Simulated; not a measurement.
**LuAsO4: single-point calculation (part 1 of 2)**

- system: LuAsO4 (12 atoms in the cell)
- method: DFT, r2SCAN, plane waves, PAW, spin-polarised

The structure was built on a prototype by a generator; it need not be a known phase. Figures and captions count atoms from 1; the log counts them from 0 in places.

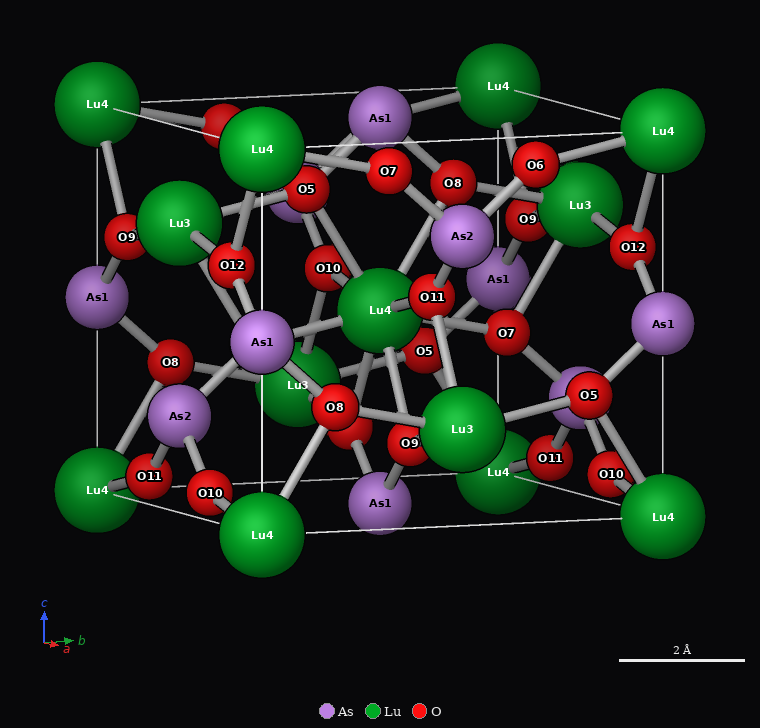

Figure 1. The structure (ball-and-stick view of the cell 2 times as large as that of the calculation, set on its symmetry axes, seen slightly off an axis; atoms are numbered from 1 in the order of the input).

## Summary

- outcome: converged
- space group (tolerance 0.01 Å): I4₁/amd (141)
- electrons treated: 128
- free energy: −43775.4266 eV
- Fermi energy: 10.274 eV
- gap on the k-point mesh: 4.72 eV
- net moment of the cell: 0.00 μB
- integrated absolute moment: 0.00 μB
- pressure: 0.01 GPa
- largest force (length of the vector): under 0.001 eV/Å
- hardware: 4 threads of Intel Xeon (Sapphire Rapids), 64 GiB of memory available, shared host
- wall time: 8.1 s (CPU time 29 s)
- peak memory: 1.2 GiB

## Notes

Settings chosen away from the usual ones: scf.occupations.method = "cold", scf.occupations.width = 0.005, magnetization = {"spin_polarized": true}. Warnings of the run: spin is on but no starting moments are given; the state was not tested for a lower one.

## Input
```yaml
crystal:
  lattice:
    - [-3.4787123155, 3.4787123155, 3.1169041243]
    - [3.4787123155, -3.4787123155, 3.1169041243]
    - [3.4787123155, 3.4787123155, -3.1169041243]
  atoms:
    - { symbol: As, position: [0.5, 0.5, 0.0] }
    - { symbol: As, position: [0.25, 0.75, 0.5] }
    - { symbol: Lu, position: [0.75, 0.25, 0.5] }
    - { symbol: Lu, position: [0.0, 0.0, 0.0] }
    - { symbol: O, position: [0.13961326205, 0.322601478075, 0.817011783975] }
    - { symbol: O, position: [0.61038673795, 0.927398521925, 0.682988216025] }
    - { symbol: O, position: [0.2444103059, 0.927398521925, 0.317011783975] }
    - { symbol: O, position: [0.5055896941, 0.322601478075, 0.182988216025] }
    - { symbol: O, position: [0.677398521925, 0.86038673795, 0.182988216025] }
    - { symbol: O, position: [0.072601478075, 0.7555896941, 0.682988216025] }
    - { symbol: O, position: [0.072601478075, 0.38961326205, 0.317011783975] }
    - { symbol: O, position: [0.677398521925, 0.4944103059, 0.817011783975] }
basis:
  ecutwfc: 500
  ecutrho_ratio: 4
kpoints:
  mp_grid: { grid: [4, 4, 4] }
hamiltonian:
  xc: r2scan
scf:
  occupations: { method: cold, width: 0.005 }
output:
  forces: true
  stress: true
  write_density: true
  write_potential: true
  elf: true
  volumetric_format: npy
magnetization:
  spin_polarized: true
```

Launch command:
```bash
dft run input.yaml --threads 4 --pin off --max-ram 8192MiB --backend cpu --events-out ev --progress --plain --runs-dir out
```

## Output
```
Engine: dft, x86_64-unknown-linux-gnu
Pseudopotentials: kind: paw
Pseudopotential: As, paw, valence charge 15, recommended cutoff 500 eV (meta_gga), As.paw
Pseudopotential: Lu, paw, valence charge 25, recommended cutoff 500 eV (meta_gga), Lu.paw
Pseudopotential: O, paw, valence charge 6, recommended cutoff 500 eV (meta_gga), O.paw
Functional definition: r2SCAN
  parameter k0 = 0.174
  parameter k1 = 0.065
  parameter a1 = 4.9479
  exchange = r2scan_x(k0 = k0, k1 = k1, a1 = a1)
  correlation = r2scan_c
Crystal: 12 atoms, lattice volume = 150.876 Å³
Basis set: ecut = 500 eV, 3851 PW (Γ), exchange–correlation on 180×180×180 points (64 copies of the dense FFT grid, shifted against one another)
Bands: 77, of which v1, the nominal top of the filled ones, is band 64 counted from 1 (63 counted from 0)
Symmetry: 16 space group operations
Space group: I41/amd (ITA 141), of the structure as read, at distance tolerance 5.3e-5 Å
k-points: 13 of 64
Non-local potential: As, projectors of the file, l = 0: 2, l = 1: 2, l = 2: 3, l = 3: 1
Non-local potential: Lu, projectors of the file, l = 0: 3, l = 1: 2, l = 2: 2, l = 3: 3
Non-local potential: O, projectors of the file, l = 0: 2, l = 1: 2, l = 2: 1
PAW form: soft (Blöchl's): semilocal exchange-correlation on the pseudo side does not see the compensation charge
PAW frozen core: As, regenerated for the run's functional (the file was generated under x = pbe(κ = 0.804, μ = 0.2195149727645171), c = pbe(β = 0.06672455060314922))
PAW frozen core: Lu, regenerated for the run's functional (the file was generated under x = pbe(κ = 0.804, μ = 0.2195149727645171), c = pbe(β = 0.06672455060314922))
PAW frozen core: O, regenerated for the run's functional (the file was generated under x = pbe(κ = 0.804, μ = 0.2195149727645171), c = pbe(β = 0.06672455060314922))
PAW one-centre angular grid: As, 590 points (default); XC on 160 Gauss nodes
PAW one-centre angular grid: Lu, 974 points (default); XC on 160 Gauss nodes
PAW one-centre angular grid: O, 302 points (default); XC on 160 Gauss nodes
Initial density: superposition of atomic densities (chi_scale 0.1, normalization cell, long waves kept (reshape's long-wave potential 0.03 eV rms))
Initial wavefunctions: pseudopotential atomic-orbital guess
Functional: x = r2scan, c = r2scan; τ floored in thin density (d = 2e-4 eV/Å³)
SCF iter   1: F=—  HF=-43784.835892 eV  |F-HF|=—  |Δ(HF+E_count)|=         —  Δρ=5.49e-2 (↑5.49e-2 ↓5.49e-2)  dr2=2.96e1  dr2_τ=3.60e-1  dr2_m=0.00e0  M=0.000 μB ∫|m|=0.000 μB  β_m=0.30  ethr=3.10e-3  ⟨swp⟩=5.2  Hψ=3439  notcnv=0  defer=15
preconditioner: auto → Resta (q_TF=auto, 2.655 Å⁻¹)  ε∞=3.6  [insulator: Δε(μ)=4.715 eV  Ē_g=20.790 eV  σ=0.005 eV  W_gap=1.00  n_scr=46 (ndim 8)  ℏωp=33.7 eV  f_vac=0.028  D(μ)=0.00/eV (n_scr^D=0)  ε∞_Penn≈3.6]
spin=Collinear: Resta preconditioning applied to the charge; magnetization (m = ρ↑ − ρ↓) channel mixes plain (no charge-response kernel on spin).
SCF iter   2: F=—  HF=-43778.841543 eV  |F-HF|=—  |Δ(HF+E_count)|=    5.99e0  S|Δr|=    0.00e0  Δρ=3.50e-2 (↑3.50e-2 ↓3.50e-2)  dr2=1.17e1  dr2_τ=5.31e-2  dr2_m=0.00e0  M=0.000 μB ∫|m|=0.000 μB  β_m=0.48  ethr=3.10e-3  ⟨swp⟩=3.0  Hψ=2164  notcnv=0  defer=81
SCF iter   3: F=—  HF=-43775.687830 eV  |F-HF|=—  |Δ(HF+E_count)|=    3.15e0  S|Δr|=    0.00e0  Δρ=1.38e-2 (↑1.38e-2 ↓1.38e-2)  dr2=1.38e0  dr2_τ=1.88e-2  dr2_m=0.00e0  M=0.000 μB ∫|m|=0.000 μB  β_m=0.45  ethr=3.10e-3  ⟨swp⟩=3.4  Hψ=1937  notcnv=0  defer=80
SCF iter   4: F=—  HF=-43775.333357 eV  |F-HF|=—  |Δ(HF+E_count)|=   3.54e-1  S|Δr|=    0.00e0  Δρ=5.92e-3 (↑5.92e-3 ↓5.92e-3)  dr2=1.52e-1  dr2_τ=2.16e-3  dr2_m=0.00e0  M=0.000 μB ∫|m|=0.000 μB  β_m=0.72  ethr=1.08e-3  ⟨swp⟩=3.6  Hψ=2198  notcnv=0  defer=72
SCF iter   5: F=—  HF=-43775.439290 eV  |F-HF|=—  |Δ(HF+E_count)|=   1.06e-1  S|Δr|=    0.00e0  Δρ=1.31e-3 (↑1.31e-3 ↓1.31e-3)  dr2=1.23e-2  dr2_τ=6.78e-4  dr2_m=0.00e0  M=0.000 μB ∫|m|=0.000 μB  β_m=0.74  ethr=1.19e-4  ⟨swp⟩=3.0  Hψ=2163  notcnv=0  defer=72
SCF iter   6: F=—  HF=-43775.426211 eV  |F-HF|=—  |Δ(HF+E_count)|=   1.31e-2  S|Δr|=    0.00e0  Δρ=7.41e-4 (↑7.41e-4 ↓7.41e-4)  dr2=1.67e-3  dr2_τ=1.27e-4  dr2_m=0.00e0  M=0.000 μB ∫|m|=0.000 μB  β_m=0.70  ethr=9.60e-6  ⟨swp⟩=4.0  Hψ=1998  notcnv=0  defer=72
SCF iter   7: F=—  HF=-43775.426136 eV  |F-HF|=—  |Δ(HF+E_count)|=   7.44e-5  S|Δr|=    0.00e0  Δρ=2.10e-4 (↑2.10e-4 ↓2.10e-4)  dr2=2.54e-4  dr2_τ=7.30e-6  dr2_m=0.00e0  M=0.000 μB ∫|m|=0.000 μB  β_m=0.85  ethr=1.30e-6  ⟨swp⟩=3.0  Hψ=1921  notcnv=0  defer=72
SCF iter   8: F=—  HF=-43775.426396 eV  |F-HF|=—  |Δ(HF+E_count)|=   2.60e-4  S|Δr|=    0.00e0  Δρ=6.68e-5 (↑6.68e-5 ↓6.68e-5)  dr2=2.11e-5  dr2_τ=4.31e-7  dr2_m=0.00e0  M=0.000 μB ∫|m|=0.000 μB  β_m=0.92  ethr=1.99e-7  ⟨swp⟩=2.0  Hψ=1858  notcnv=0  defer=72
SCF iter   9: F=—  HF=-43775.426563 eV  |F-HF|=—  |Δ(HF+E_count)|=   1.67e-4  S|Δr|=    0.00e0  Δρ=2.05e-5 (↑2.05e-5 ↓2.05e-5)  dr2=1.93e-6  dr2_τ=8.36e-8  dr2_m=0.00e0  M=0.000 μB ∫|m|=0.000 μB  β_m=0.90  ethr=1.65e-8  ⟨swp⟩=2.0  Hψ=1773  notcnv=0  defer=72
SCF iter  10: F=—  HF=-43775.426563 eV  |F-HF|=—  |Δ(HF+E_count)|=   3.59e-7  S|Δr|=    0.00e0  Δρ=5.88e-6 (↑5.88e-6 ↓5.88e-6)  dr2=2.36e-7  dr2_τ=5.71e-9  dr2_m=0.00e0  M=0.000 μB ∫|m|=0.000 μB  β_m=0.87  ethr=1.51e-9  ⟨swp⟩=2.0  Hψ=1768  notcnv=0  defer=72
SCF iter  11: F=-43775.426563 eV  HF=-43775.426563 eV  |F-HF|=3.27e-9  |Δ(HF+E_count)|=   3.15e-8  S|Δr|=    0.00e0  Δρ=1.35e-6 (↑1.35e-6 ↓1.35e-6)  dr2=8.05e-9  dr2_τ=1.35e-10  dr2_m=0.00e0  M=0.000 μB ∫|m|=0.000 μB  ethr=7.81e-11  ⟨swp⟩=16.5  Hψ=8097  notcnv=0
SCF 1 converged in 11 iterations: F = -43775.426563 eV  dr2 = 8.05e-9
  greatest PAW one-centre occupation: 1.000 electrons in one spin orbital (limit 2), on the As atom at site 1 (counted from 0), in its partial waves of l = 2
```

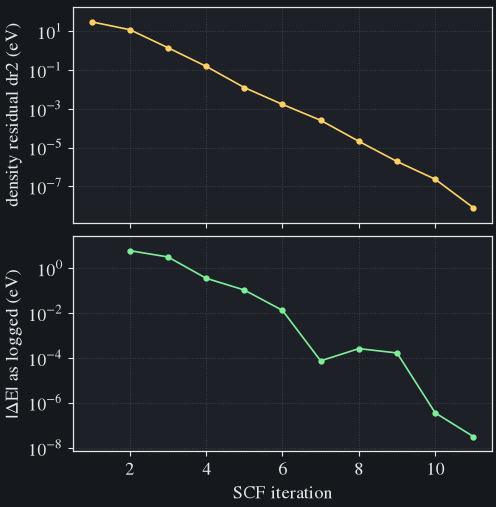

Figure 2. Convergence of the self-consistent field: density residual dr2 and size of the energy change against the SCF iteration. The residual falls at every step.

```
this state was not tested for a lower state beside it, because cold or Methfessel-Paxton smearing, or corrected tetrahedra, fill the levels in a way that the test cannot read (fill_not_monotonic; see scf.lower_state_search)
SCF converged after 11 iterations
Magnetization: 0.0000 μB (64.0000 up, 64.0000 down)
Absolute magnetization: 0.0000 μB (∫|ρ↑−ρ↓|)
Spin contamination: 0.0000 ħ² per cell (⟨S²⟩ above its minimum at these occupations)
Per-site moments (μB) at R_I (Å): [(0.0, 0.6956218426658882), (0.0, 0.6956218426658881), (0.0, 0.9287609315849921), (0.0, 0.9287609315849921), (0.0, 0.6956218426658882), (0.0, 0.6956218426658882), (0.0, 0.6956218426658884), (0.0, 0.6956218426658882), (0.0, 0.6956218426658882), (0.0, 0.6956218426658884), (0.0, 0.6956218426658881), (0.0, 0.6956218426658884)]
Free energy (F): -43775.426563 eV
Harris-Foulkes:  -43775.426563 eV  (|F-HF|=3.27e-9)
Internal energy: -43775.426563 eV  (E = F + TS)
E sigma→0 (E₀):  -43775.426563 eV
Fermi energy:    10.273735 eV
Step filling:    the computed levels leave a gap of 4.7153 eV = 943.1 smearing widths at the electron count; against every level under it full and every level over it empty, smearing changes F+E_penalty+E_count by +0.00e0 meV and its σ→0 estimate by +0.00e0 meV
--- Per-component energies (eV) ---
  E_band       = -680.090805
  E_kinetic    = 2458.934209
  E_local      = -20719.078094  (includes V_loc(G=0)·N_el)
  E_nonlocal   = 195.820359
  E_hartree    = 9020.648480
  E_xc         = -1164.057214
  E_vxc        = -1600.171145  (∫ρ·V_xc dr)
  E_paw        = -19758.635196  (= ΣΔE_a)
  E_vpaw       = 846.598458  (= ΣTr[D̂ρ^β])
  E_aug_tail   = 0.008051  (compensation charges beyond the density's cutoff)
  E_vtau       = 96.502053  (kinetic-family band-sum trace: ∫τ·v_τ [+ j·A + Jᵃ·Aᵃ] dr)
  E_ewald      = -13807.251860
  E_core_change = -1.815297  (= ΣΔE_core)
  E_smearing   = -0.000000  (= −TS)
  E_closure    = 0.000000  (closes the sum)
  Σ components = -43775.426563   (vs F -43775.426563, Δ=0.00e0)
--- Forces (eV/Å), atoms counted from 1 ---
  atom   1  As    -0.00000000     0.00000000     0.00000000
  atom   2  As     0.00000000     0.00000000     0.00000000
  atom   3  Lu     0.00000000     0.00000000     0.00000000
  atom   4  Lu     0.00000000    -0.00000000     0.00000000
  atom   5  O      0.00000000    -0.00004223    -0.00022528
  atom   6  O      0.00000000     0.00004223     0.00022528
  atom   7  O     -0.00000000    -0.00004223     0.00022528
  atom   8  O      0.00000000     0.00004223    -0.00022528
  atom   9  O      0.00004223    -0.00000000     0.00022528
  atom  10  O      0.00004223    -0.00000000    -0.00022528
  atom  11  O     -0.00004223    -0.00000000    -0.00022528
  atom  12  O     -0.00004223    -0.00000000     0.00022528
  max |Σ_I F_I| component: 5.92e-18 eV/Å
--- Stress (GPa, compression-positive) ---
        0.006114       0.000000       0.000000
        0.000000       0.006114       0.000000
        0.000000       0.000000       0.009228
  P = ⅓ Tr σ = 0.0072 GPa (0.072 kbar)
--- Band table (eV; the first three rows and the last of 26) ---
  k-point 0 ↑: bands = ["-46.3740", "-46.3671", "-28.2535", "-28.2535", "-28.2535", "-28.2535", "-28.2320", "-28.2306", "-28.1352", "-28.1344", "-28.1237", "-28.1234", "-16.6737", "-16.6737", "-16.6136", "-16.5529", "-16.4553", "-16.4553", "-12.5264", "-11.9579", "-10.1428", "-10.0370", "-9.6188", "-9.6188", "-9.5074", "-9.5074", "-0.9733", "0.1804", "2.4165", "2.8207", "2.8207", "3.3288", "4.2548", "4.2548", "4.4216", "4.9230", "5.3964", "5.5850", "5.7557", "5.7557", "6.2237", "6.2237", "6.4750", "6.4750", "6.4871", "6.4871", "6.5228", "6.6158", "6.6241", "6.6305", "6.6795", "6.8938", "6.9019", "6.9019", "7.1663", "7.1663", "7.4005", "7.4768", "7.5821", "7.5964", "7.5964", "7.7108", "7.7108", "7.9125", "12.6279", "14.8017", "15.7528", "15.7528", "16.1653", "16.3966", "16.4755", "16.5729", "16.5729", "17.3291", "17.4663", "18.2234", "18.2234"]
```
